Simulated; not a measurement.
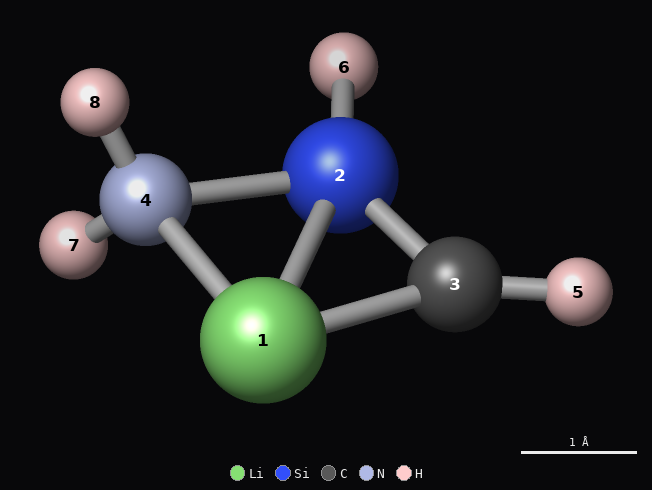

The geometry was computed by an optimisation with PBE0-D4/def2-TZVP. No frequency run is at hand to confirm it as a minimum.

Give these bond angles: Li1–Si2–C3, Li1–Si2–N4, Li1–Si2–H6, Li1–C3–Si2, Li1–C3–H5, Li1–N4–Si2, Si2–Li1–C3, Si2–Li1–N4, Si2–C3–H5, C3–Si2–H6, N4–Si2–H6, H7–N4–H8.

| angle | degrees |
| --- | --- |
| Li1–Si2–C3 | 52.5 |
| Li1–Si2–N4 | 55.4 |
| Li1–Si2–H6 | 165.1 |
| Li1–C3–Si2 | 84.3 |
| Li1–C3–H5 | 151.8 |
| Li1–N4–Si2 | 78.6 |
| Si2–Li1–C3 | 43.2 |
| Si2–Li1–N4 | 46.0 |
| Si2–C3–H5 | 123.8 |
| C3–Si2–H6 | 142.4 |
| N4–Si2–H6 | 109.7 |
| H7–N4–H8 | 106.2 |

Cost: the PBE0-D4/def2-TZVP run behind this (8 atoms in its input) took 19 s of wall time on 2 threads of Intel Xeon Platinum 8488C. The host was shared with other jobs. The program was a development build.
